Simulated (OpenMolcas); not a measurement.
# Excited-state calculation, with input and output: CBrCl2F (part 1 of 3)

System: CBrCl2F, SMILES FC(Cl)(Cl)Br.
Method: CASPT2/cc-pVDZ-DK, DKH2 (OpenMolcas 26.06).

The geometry comes from this level: PBE0-D4/def2-TZVP.

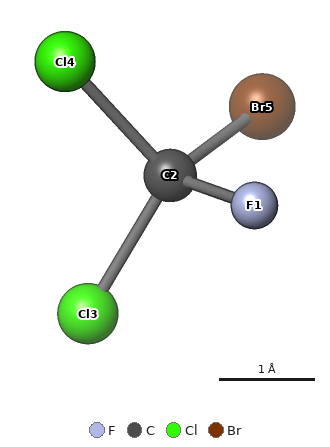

**Figure 1.** The structure as given in the input (ball-and-stick view, seen at a tilt; atoms are numbered from 1 in the order of the input). Bond lengths as drawn: Br–C 1.94 Å, C–Cl 1.76 Å and C–F 1.33 Å.

Summary

```json
{"quantity": "outcome", "value": "converged"}
{"quantity": "total energy", "value": "−3664.122804 hartree"}
{"quantity": "CASSCF energy", "value": "−3663.419941 hartree"}
{"quantity": "basis functions", "value": "91"}
{"quantity": "lowest singlet excitation", "value": "5.79 eV"}
{"quantity": "hardware", "value": "1 thread of Arm Neoverse V1, 24 GiB of memory available, shared host"}
{"quantity": "wall time", "value": "9.9 s"}
{"quantity": "peak memory", "value": "0.095 GiB"}
```

Input
```
&GATEWAY
  Coord
  5
  bohr
  F     -0.27476618     0.12472192     2.63068774
  C     -0.01360603    -0.08579357     0.13624925
  Cl     2.37274012    -2.30282026    -0.49869872
  Cl    -2.90507597    -1.07865567    -1.15462266
  Br     0.91462744     3.20346373    -1.19166129
  Basis = cc-pVDZ-DK
  Group = NoSym
  RICD

&SEWARD
  Relativistic = R02E00

&RASSCF
  FileOrb = $CurrDir/step2.RasOrb
  Spin = 1
  Nactel = 6 0 0
  Inactive = 39
  Ras2 = 6
  CIRoot = 3 3 1
  OrbListing = Nothing
  OrbAppear = Compact

&CASPT2
  Multistate = all
  Imaginary = 0.2

&RASSI
  NrOfJobIphs = 1 all
  IphNames
  JOBMIX
  EJob
```

Launched with:
```bash
export MOLCAS_MEM=1860
pymolcas step3.inp > step3.log
```

Output
```
--- Start Module: gateway ---

                                              &GATEWAY

                       available to each process: 1.9 GB of memory, 1 thread

++    Symmetry information:
      ---------------------

                    Character Table for C1

                             E
                    a        1  x, y, xy, Rz, z, xz, Ry, yz, Rx, I
--

++    Basis set information:
      ----------------------

      Basis set label: F.CC-PVDZ-DK.........

      Electronic valence basis set:
      ------------------
      Associated Effective Charge   9.000000 au
      Associated Actual Charge      9.000000 au
      Nuclear Model: Point charge

      Shell  nPrim  nBasis  Cartesian Spherical Contaminant
         s       9       3        X
         p       4       2        X
         d       1       1                 X

      Basis set label: C.CC-PVDZ-DK.........

      Electronic valence basis set:
      ------------------
      Associated Effective Charge   6.000000 au
      Associated Actual Charge      6.000000 au
      Nuclear Model: Point charge

      Shell  nPrim  nBasis  Cartesian Spherical Contaminant
         s       9       3        X
         p       4       2        X
         d       1       1                 X

      Basis set label: CL.CC-PVDZ-DK.........

      Electronic valence basis set:
      ------------------
      Associated Effective Charge  17.000000 au
      Associated Actual Charge     17.000000 au
      Nuclear Model: Point charge

      Shell  nPrim  nBasis  Cartesian Spherical Contaminant
         s      12       4        X
         p       8       3        X
         d       1       1                 X

      Basis set label: BR.CC-PVDZ-DK.........

      Electronic valence basis set:
      ------------------
      Associated Effective Charge  35.000000 au
      Associated Actual Charge     35.000000 au
      Nuclear Model: Point charge

      Shell  nPrim  nBasis  Cartesian Spherical Contaminant
         s      14       5        X
         p      11       4        X
         d       6       2                 X
--

++    Molecular structure info:
      -------------------------

                    ************************************************
                    **** Cartesian Coordinates / bohr, angstrom ****
                    ************************************************

     Center  Label                x              y              z                     x              y              z
        1      F1              -0.274766       0.124722       2.630688             -0.145400       0.066000       1.392100
        2      C2              -0.013606      -0.085794       0.136249             -0.007200      -0.045400       0.072100
        3      CL3              2.372740      -2.302820      -0.498699              1.255600      -1.218600      -0.263900
        4      CL4             -2.905076      -1.078656      -1.154623             -1.537300      -0.570800      -0.611000
        5      BR5              0.914627       3.203464      -1.191661              0.484000       1.695200      -0.630600

                    ***************************************
                    *    InterNuclear Distances / bohr    *
                    ***************************************

               1 F1            2 C2            3 CL3           4 CL4           5 BR5
    1 F1       0.000000
    2 C2       2.516892        0.000000
    3 CL3      4.763960        3.318586        0.000000
    4 CL4      4.763950        3.318542        5.457486        0.000000
    5 BR5      5.050115        3.666630        5.738071        5.738297        0.000000

                    *******************************************
                    *    InterNuclear Distances / angstrom    *
                    *******************************************

               1 F1            2 C2            3 CL3           4 CL4           5 BR5
    1 F1       0.000000
    2 C2       1.331882        0.000000
    3 CL3      2.520979        1.756120        0.000000
    4 CL4      2.520974        1.756097        2.887977        0.000000
    5 BR5      2.672406        1.940297        3.036456        3.036576        0.000000
--

            Nuclear Potential Energy            527.14533533 au

--- Stop Module: gateway /rc=_RC_ALL_IS_WELL_ ---

--- Start Module: seward ---

                                              &SEWARD

                       available to each process: 1.9 GB of memory, 1 thread

               SEWARD will generate:
                  Multipole Moment integrals up to order  2
                  Kinetic Energy integrals
                  Nuclear Attraction integrals (point charge)
                  One-Electron Hamiltonian integrals
                  Velocity integrals
                  Relativistic Douglas-Kroll-Hess integrals:
                    - Parametrization         : EXP
                    - DKH order of Hamiltonian: 2
                    - DKH order of Properties : 0
                         - multipole moment operators
                         - electric potential operators
                         - contact operators
                  Orbital angular momentum around (  0.2679   0.7556  -0.5574 )
                  Velocity quadrupole around (  0.2679   0.7556  -0.5574 )
                  RI decomposed two-electron repulsion integrals stored Cholesky style
                   - acCD auxiliary basis
                   - CD Threshold:   1.00E-04

                   Integrals are discarded if absolute value <: 1.00E-14
                   Integral cutoff threshold is set to       <: 1.00E-16

            Nuclear Potential Energy            527.14533533 au

      Basis set specifications :
      Symmetry species         a
      Basis functions           91

--- Stop Module: seward /rc=_RC_ALL_IS_WELL_ ---
--- Module seward spent 1 second ---

--- Start Module: rasscf ---

                                              &RASSCF

                       available to each process: 1.9 GB of memory, 1 thread

      Header of the ONEINT file:
      --------------------------

      OrdInt status: non-squared

      Cartesian coordinates in angstrom:
      -----------------------------------------------------
      No.  Label        X            Y            Z
      -----------------------------------------------------
       1   F1        -0.14540000   0.06600000   1.39210000
       2   C2        -0.00720000  -0.04540000   0.07210000
       3   CL3        1.25560000  -1.21860000  -0.26390000
       4   CL4       -1.53730000  -0.57080000  -0.61100000
       5   BR5        0.48400000   1.69520000  -0.63060000
      -----------------------------------------------------
      Nuclear repulsion energy =  527.14533533

++    Wave function specifications:
      -----------------------------

      Number of closed shell electrons          78
      Number of electrons in active shells       6
      Max number of holes in RAS1 space          0
      Max nr of electrons in RAS3 space          0
      Number of inactive orbitals               39
      Number of active orbitals                  6
      Number of secondary orbitals              46
      Spin quantum number                      0.0
      State symmetry                             1
--

++    Orbital specifications:
      -----------------------

      Symmetry species                           1
                                                 a
      Frozen orbitals                            0
      Inactive orbitals                         39
      Active orbitals                            6
      RAS1 orbitals                              0
      RAS2 orbitals                              6
      RAS3 orbitals                              0
      Secondary orbitals                        46
      Deleted orbitals                           0
      Number of basis functions                 91
--

++    CI expansion specifications:
      ----------------------------

      Number of CSFs                           175
      Number of spin combinations              210
      Number of determinants                   400
      Number of root(s) required                 3
      Root chosen for geometry opt.              3
      CI roots used                              1     2     3
      weights                                0.333 0.333 0.333
      highest root included in the CI            3
      max. size of the explicit Hamiltonian    175
--

++    Optimization specifications:
      ----------------------------

      RASSCF algorithm: LK RI/DF
      Maximum number of macro iterations       200
      Maximum number of SX iterations          100
      Threshold for RASSCF energy            1.000E-08
      Threshold for max MO rotation          1.000E-01
      Threshold for max BLB element          1.000E-04
      Level shift parameter                  5.000E-01
      Make Quasi-Newton update
--

      The MO-coefficients are taken from the file:
      step2.RasOrb
      Title: RASSCF average (pseudo-natural) orbitals

      Total molecular charge    0.00

      ************************************************************************************************************************
      *                                            Wave function control section                                             *
      ************************************************************************************************************************

                                         RASSCF iterations: Energy and convergence statistics
                                         ----------------------------------------------------

          iter iter root      energy       change     param      element    value   shift minimum  type update hh:mm:ss
 Nr of preliminary CI iterations:   1
      Total energies have been shifted. Add                -3000.00 au
        1   1    4    0  -663.28043300    0.00E+00   4.74E-05   40  46 1  3.48E-06   0.32   0.00    SX    NO    0:00:00
        2   1    3    0  -663.28043300   -4.61E-10  -1.85E-05   40  46 1  1.95E-06   0.32   0.00    SX    NO    0:00:00
        3   1    3    0  -663.28043300   -1.06E-10   1.29E-05   39  45 1  1.05E-06   0.32   0.00    SX    NO    0:00:00
        4   1    3    0  -663.28043300   -4.05E-11   1.02E-05   39  45 1  7.51E-07   0.32   0.00    SX    NO    0:00:00
      Convergence after  4 iterations
        5   1    3    0  -663.28043300   -1.91E-11   1.02E-05   39  45 1  5.41E-07   0.32   0.00    SX    NO    0:00:00

      ************************************************************************************************************************
                                                      Wave function printout:
                       occupation of active orbitals, and spin coupling of open shells (u,d: Spin up or down)
      ************************************************************************************************************************

      Note: transformation to natural orbitals
      has been made, which may change the order of the CSFs.

      printout of CI-coefficients larger than  0.05 for root  1
      energy=   -3663.419941
      conf/sym  111111     Coeff  Weight
             1  222000  -0.99007 0.98024
            10  u2200d   0.05436 0.00295
            46  022002   0.10910 0.01190

      printout of CI-coefficients larger than  0.05 for root  2
      energy=   -3663.212522
      conf/sym  111111     Coeff  Weight
             2  22ud00  -0.92400 0.85378
             5  2u2d00   0.36258 0.13146
            94  02ud02   0.09523 0.00907

      printout of CI-coefficients larger than  0.05 for root  3
      energy=   -3663.208836
      conf/sym  111111     Coeff  Weight
             2  22ud00   0.36243 0.13136
             5  2u2d00   0.92392 0.85364
           118  0u2d02  -0.09578 0.00917

      Natural orbitals and occupation numbers for root  1
      sym 1:   1.969811   1.998625   1.998498   0.002929   0.001793   0.028343

      Natural orbitals and occupation numbers for root  2
      sym 1:   1.973726   1.999957   1.000048   0.999602   0.003049   0.023617

      Natural orbitals and occupation numbers for root  3
      sym 1:   1.973528   1.029817   1.999926   0.969862   0.002997   0.023870

      ************************************************************************************************************************
      *                                                    Final results                                                     *
      ************************************************************************************************************************

++    Final optimization conditions:
      ------------------------------

      Average CI energy                           -3663.28043300
      RASSCF energy for state  3                  -3663.20883636
      Super-CI energy                                -0.00000000
      RASSCF energy change                           -0.00000000
      Max change in MO coefficients              -3.894E-05
      Max non-diagonal density matrix element     1.022E-05
      Maximum BLB matrix element                  5.409E-07
      (orbital pair  39,  45 in symmetry   1)
      Norm of electronic gradient            1.053E-01
--

      Final state energy(ies):
      ------------------------
```
